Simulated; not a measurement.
System: ThS, space group Fm-3m (No. 225), 2 atoms in the cell.

```yaml
crystal:
  lattice:
    - [0.00000, 2.86133, 2.86133]
    - [2.86133, 0.00000, 2.86133]
    - [2.86133, 2.86133, 0.00000]
  atoms:
    - { symbol: Th, position: [0.50000, 0.50000, 0.50000] }
    - { symbol: S, position: [0.00000, 0.00000, 0.00000] }
```

Method: DFT, LDA, all-electron PAW with datasets made for the crystal, scalar-relativistic, no spin polarisation, 10×10×10 k mesh, 300 eV cutoff, Fermi-Dirac smearing of 0.05 eV.

Predict the main features of the band structure. The path is Γ–X–U–K–Γ–L–W–X.

A metal: 3 bands cross the Fermi level along this path. The last band that the electron count would fill rises to 0.43 eV above the Fermi level at L, leaving holes there, and the next band dips to 0.57 eV below it at Γ, holding electrons: an overlap of 1.00 eV. Bands cross the Fermi level on Γ–X, U–K, K–Γ, Γ–L, L–W and W–X, and not on X–U. At Γ the nearest levels lie 0.57 eV below and 0.54 eV above the Fermi level.

The cell is at −6 GPa in this functional. Spin-orbit coupling is left out, which matters for Th.

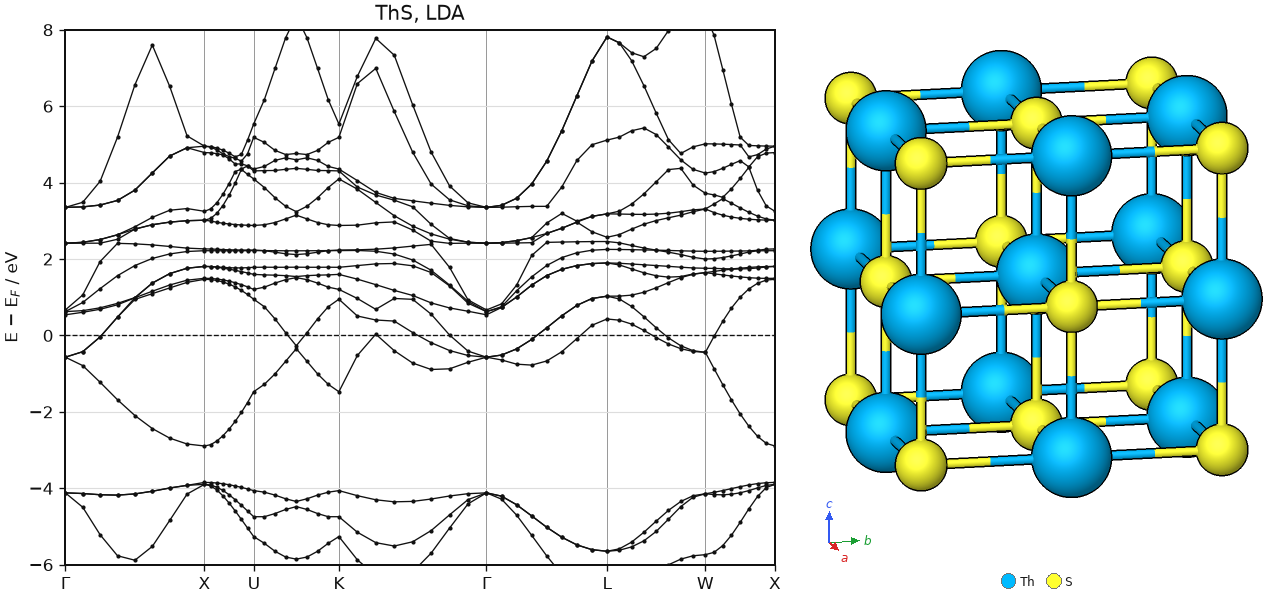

Band structure, beside the structure. Energies are counted from the Fermi level. The path runs straight from each named point to the next.

Cost: a run of the calculation behind this (2 atoms in its input) took 14 s on one thread (processor not recorded). The program was a development build.
